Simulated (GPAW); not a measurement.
## Zr chain with an O atom bridging one bond: current against bias, fitted and tested on a withheld row

System: Zr chain with an O atom bridging one bond, 12 Zr and 1 O in the cell. Cell as run: a = 9.000, b = 9.000, c = 31.400 Å, angles 90.0, 90.0, 90.0°, 13 atoms. From the study “The basis that the transmission of a Zr chain with an O atom bridging one bond needs”.

Method: GPAW LCAO, PAW setups; Landauer transmission from Green's functions with principal layers (ASE), zero bias; GPAW LCAO, PAW setups; Landauer transmission from Green's functions with principal layers (ASE), zero bias (GPAW 26.7.0). Settings shared by all rows: DZP basis, PBE, grid spacing 0.18 Å, smearing width 0.1 eV, energies (-2, 2, 0.05) eV, broadening 0.0001 eV, 1×1×3 SCF mesh, 11 k-points along the leads, period 10.4 Å, temperature 300 K. The geometry was built from estimated bond lengths and not relaxed, so the numbers describe this model structure. The run had no spin polarisation, so a magnetic state, which chains and small molecules with open shells often have, wasn't tested. The currents use the zero-bias T(E) throughout, which holds only while the bias is small against the distance to the nearest feature. Within about eight thermal energies of the Fermi level ln T(E) bends sharply from one computed energy to the next, or the lead's channel count changes, so the thermal averages, above all the thermopower, rest on an interpolation that may be rough.

Current through one cell, from the zero-bias transmission. not self-consistent under bias; the bias window is split evenly.

Results; the value marked ? is withheld:

```
bias (V)  current (μA)
     0.1          21.9
     0.2          44.4
     0.5         114.4
       1         231.4
     1.5             ?
       2         455.2
```

**Question.** Choose a law, fit it, and give the withheld current (bias = 1.5 V).

**Law.** With a transmission fixed at zero bias and a window split evenly, the current is odd in the bias: the first term is the conductance and the next ones follow the change of the transmission across the window. In symbols, I = c1 V + c3 V³ + c5 V⁵, with current in μA.

**Fit.** Least squares on 5 rows gives c1 = 225.778, c3 = 7.4639 and c5 = -1.7521.

```
bias (V)  computed     fit  computed − fit
     0.1      21.9   22.59           -0.69
     0.2      44.4   45.21           -0.81
     0.5     114.4  113.77            0.63
       1     231.4  231.49           -0.09
       2     455.2  455.20            0.00
```

In this fit the linear term is a conductance of 2.91 G₀ (G₀ = 77.48 μS).

**Prediction.** At bias = 1.5 V the law predicts 350.55 μA. The computed value is 346.4 μA, 4.15 below the prediction (1.2 % of it). The row lies between fitted rows, so this is an interpolation. The miss is 7.5 times the rms residual of the fit, 0.56.

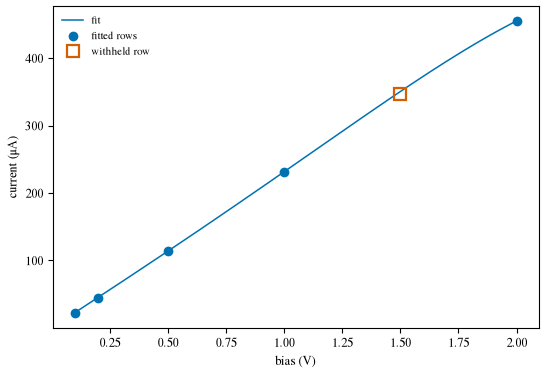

The rows, the fitted law and the withheld row.

Cost of the run (GPAW, transmission, PBE, LCAO, Zr12O, 13 atoms, k-mesh 1×1×3, basis dzp, transverse mesh 1×1): 2.9 min of wall time on 1 thread of Arm Neoverse V2, shared host.

[Logs are printed without paths, hosts, clocks, repeated set-up lines and the standing remarks that a program may print on its own settings, such as how far it seeks lower states.]

[Hosts, paths, dates, database ids (printed as entryN), source tags and the programs' standing remarks are cut or masked in the printed files.]
